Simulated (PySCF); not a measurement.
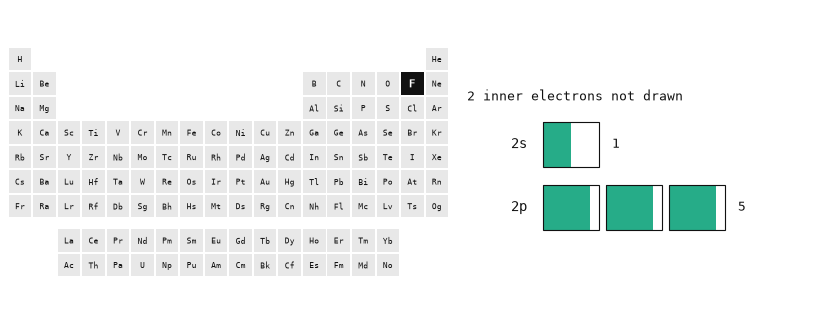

*Left, the place of fluorine in the periodic table; right, the outer shells of the nominal configuration: a box for each of the 2l + 1 orbitals, shaded by the share of the shell that is filled, with the electron count at the right.*

## Atomic calculation, with input and output: F⁺

F⁺, configuration 1s2 2s1 2p5, multiplicity 1. Computed at this level: unrestricted PBE, dyall-av2z, non-relativistic, point nucleus (PySCF).

Input file:
```python
from pyscf import gto, scf, dft, mp, cc
import basis_set_exchange as bse
mol = gto.M(atom="F 0 0 0", charge=1, spin=0, symmetry="D2h",
            basis=gto.basis.parse(bse.get_basis("dyall-av2z", elements=["F"], fmt="nwchem")))
mf = dft.UKS(mol, xc="PBE")
mf.irrep_nelec = {'Ag': (1, 2), 'B1u': (1, 1), 'B2u': (1, 1), 'B3u': (1, 0)}
mf.kernel()
```

The script is an equivalent of what the driver set up; the driver started from orbitals of its own, so the log can be shorter than this script's would be, and it computed the properties (radii, ⟨L²⟩, response) afterwards. It held the occupations shell by shell, which the script's counts by irreducible representation don't always enforce.

The program's output (extracts):
```
damping factor = 0
level_shift factor = 0
DIIS = <class 'pyscf.scf.diis.CDIIS'>
diis_start_cycle = 1
diis_space = 10
diis_damp = 0
SCF conv_tol = 1e-09
SCF conv_tol_grad = None
number electrons alpha = 4  beta = 4
XC functionals = PBE
    J. P. Perdew, K. Burke, and M. Ernzerhof.,  Phys. Rev. Lett. 77, 3865 (1996)
    J. P. Perdew, K. Burke, and M. Ernzerhof.,  Phys. Rev. Lett. 78, 1396 (1997)
    J. P. Perdew, K. Burke, and M. Ernzerhof.,  Phys. Rev. Lett. 77, 3865 (1996)
    J. P. Perdew, K. Burke, and M. Ernzerhof.,  Phys. Rev. Lett. 78, 1396 (1997)
cycle= 1 E= -98.245347676446  delta_E= -0.00407  |g|= 0.0262  |ddm|= 0.0508
cycle= 2 E= -98.2453950469751  delta_E= -4.74e-05  |g|= 0.0191  |ddm|= 0.0118
cycle= 3 E= -98.245478567806  delta_E= -8.35e-05  |g|= 0.0015  |ddm|= 0.0058
cycle= 4 E= -98.2454791633494  delta_E= -5.96e-07  |g|= 0.000136  |ddm|= 0.000576
cycle= 5 E= -98.2454791689099  delta_E= -5.56e-09  |g|= 9.74e-06  |ddm|= 4.78e-05
cycle= 6 E= -98.2454791689602  delta_E= -5.03e-11  |g|= 4.7e-07  |ddm|= 8.82e-06
converged SCF energy = -98.2454791689602  <S^2> = 1.0001843  2S+1 = 2.2362328
```

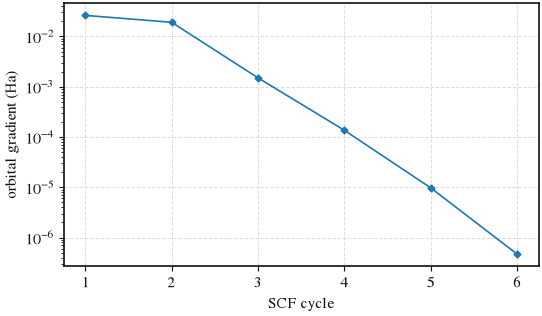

*Convergence: orbital gradient against the SCF cycle.*

The residual falls at every step. It goes from 0.026 to 4.7×10⁻⁷ in 6 steps.

Summary:

- outcome: converged
- total energy: −98.245479 hartree
- kinetic energy: 98.017165 hartree
- ⟨S²⟩: 1.000
- ⟨L²⟩: 2.00
- SCF iterations: 6
- hardware: 1 CPU thread, shared host
- CPU time: 0.63 s (integrals apart)

Notes:

The driver held the occupations shell by shell, and empty s levels lie below the filled 2p. This is not the ground configuration of the species. ⟨S²⟩ is 1.00 where a pure state of this multiplicity has 0.00, so the determinant is spin-contaminated.
